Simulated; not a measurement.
BH2ClF2: several calculations on one system

## 1. Relaxation

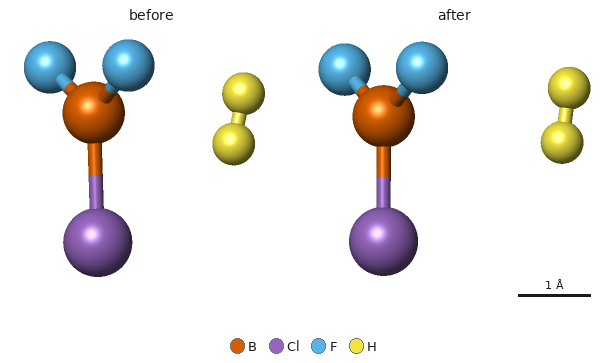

The structure of BH2ClF2 before (left) and after (right) a relaxation, at one scale.

The picture is a ball-and-stick view, seen at a tilt.

The run was meant to prepare an end point of a later path (reaction) calculation, from a guessed geometry; whether the relaxed structure still is that end point isn't judged here.

These are results of RKS PBE-D4/def2-SVP, not measurements. Settings: no spin polarisation; force threshold 0.03 eV/Å; at most 50 steps.

Summarise the run.

The atom that moves furthest after the best rigid fit is an H atom (0.41 Å). By element the largest moves are H 0.41 Å, Cl 0.28 Å, B 0.21 Å, F 0.15 Å. Near-neighbour distances that change, for instance: B–Cl 1.822 → 1.755 Å, H–H 0.722 → 0.769 Å, B–F 1.318 → 1.323 Å. After 6 accepted moves (8 points after the start) the energy has fallen by 15.2 kJ/mol. The largest force component goes from 1.6 to 0.023 eV/Å. The line search rejected the trial steps at points 2, 3 of the run, counted from 0.

Limits of the set-up: the start holds two separate molecules, 2.3 Å apart at their closest, whose relative position is a soft coordinate.

## 2. Relaxation

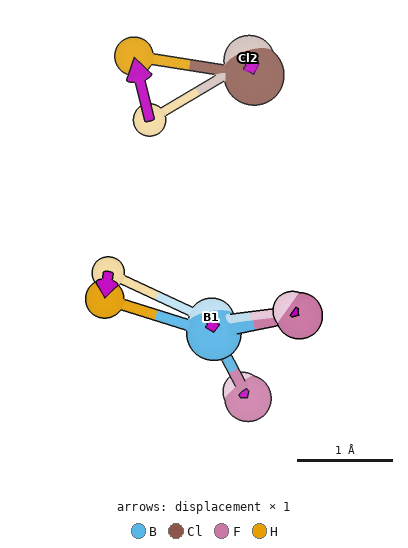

A relaxation of BH$_{2}$ClF$_{2}$. The starting structure is drawn faded, the final one solid; purple arrows show the displacements, at their true length. The two geometries are superimposed by the best rigid fit.

A ball-and-stick model, seen from a free direction.

The run was meant to prepare an end point of a later path (reaction) calculation, from a guessed geometry; whether the relaxed structure still is that end point isn't judged here.

Method: RKS PBE-D4/def2-SVP.

The input:
```yaml
crystal:
  periodic: [false, false, false]
  atoms:
    - { symbol: B, position_ang: [0.020615, -0.421749, -0.403055] }
    - { symbol: Cl, position_ang: [0.004809, 0.004143, 2.628225] }
    - { symbol: F, position_ang: [1.14638, 0.201245, -0.708792] }
    - { symbol: F, position_ang: [-1.134139, 0.165031, -0.671716] }
    - { symbol: H, position_ang: [0.050124, -1.539119, 0.038208] }
    - { symbol: H, position_ang: [0.030011, -1.080151, 1.84343] }
basis:
  gaussian: { orbitals: def2-SVP }
hamiltonian:
  xc: pbe
  dispersion: d4
relax:
  f_tol: 0.03
  max_steps: 50
```

Command:
```bash
dft run input.yaml --threads 1 --pin off --max-ram 2048MiB --backend cpu --events-out ev --progress --plain --runs-dir out
```

Q: Which element moves most?

A: Hydrogen: up to 0.74 Å, against 0.17 Å for chlorine.

Q: What did the optimiser do to the structure, and how much energy did it gain?

A: The largest move after the best rigid fit is that of H6, 0.74 Å. By element the largest moves are H 0.74 Å, Cl 0.17 Å, B 0.14 Å, F 0.09 Å. Some distances before and after: Cl2–H6 1.339 → 1.297 Å, B1–H5 1.202 → 1.213 Å. The energy falls by 0.078 eV in 9 accepted moves (11 points after the start). Largest force component: 0.79 eV/Å at the start, 0.026 eV/Å at the end. The line search rejected the trial steps at points 2, 7 of the run, counted from 0. The run took 23 s on 1 thread of Arm Neoverse V1, with other jobs on the host, peak memory 0.13 GiB.

## 3. Path

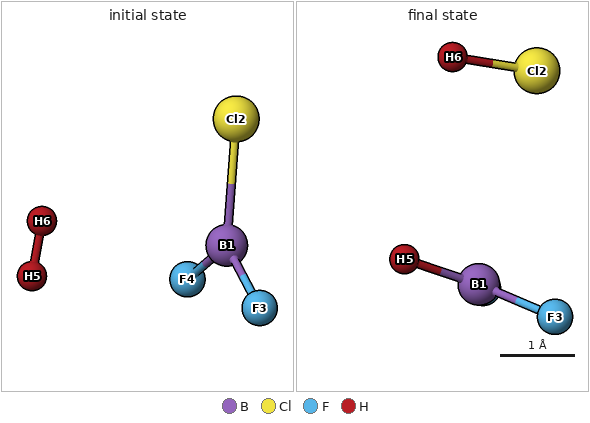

The two relaxed end points of a path for BH2ClF2, made up at the start of BClF2 and H₂. The picture is a ball-and-stick view, seen at a tilt.

The calculation used an electronic-structure code, RKS PBE-D4/def2-SVP.

Settings: 7 movable images; climbing image; force threshold 0.05 eV/Å; iteration limit 60.

Start:
```xyz
6

B    -0.0123    0.4705    0.1520
Cl   -0.0262    0.9197    1.8488
F     1.1331    0.3367   -0.4966
F    -1.1478    0.2737   -0.4983
H     0.1003   -2.4812    0.5049
H     0.0706   -2.1900    1.2155
```

End:
```xyz
6

B     0.0218   -0.3270   -0.5325
Cl    0.0077   -0.0942    2.4909
F     1.1327    0.3782   -0.6966
F    -1.1417    0.2880   -0.6958
H     0.0689   -1.5241   -0.3416
H     0.0283   -1.3915    2.5020
```

Q: Predict the minimum-energy path and its barrier.

A: The highest point, image 4, lies 31.3 kcal/mol above the start and 16.8 kcal/mol above the end; the end is at +14.5 kcal/mol relative to the start. Breaking: B1–Cl2 (1.76 → 2.12 at the top → 3.03 Å), H5–H6 (0.77 → 1.08 at the top → 2.85 Å). Forming: B1–H5 (2.97 → 1.34 at the top → 1.21 Å), Cl2–H6 (3.17 → 1.56 at the top → 1.30 Å). The band converged in 42 iterations, with a climbing image at the top.

Energies of the converged images:

```tsv
image	path (Å)	E (kcal/mol)
0	0.00	0.0
1	0.48	0.7
2	0.97	4.3
3	1.45	16.3
4	1.93	31.3
5	2.38	21.9
6	2.82	16.3
7	3.26	15.0
8	3.71	14.5
```

The geometry at the top of the path:

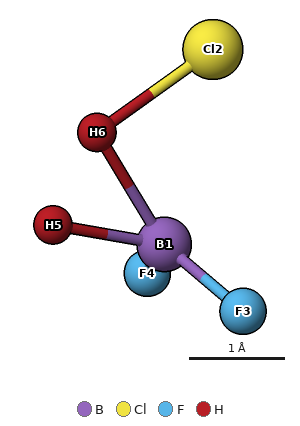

Limits of the set-up: the start holds two separate molecules, 2.9 Å apart at their closest, whose relative position is a soft coordinate.
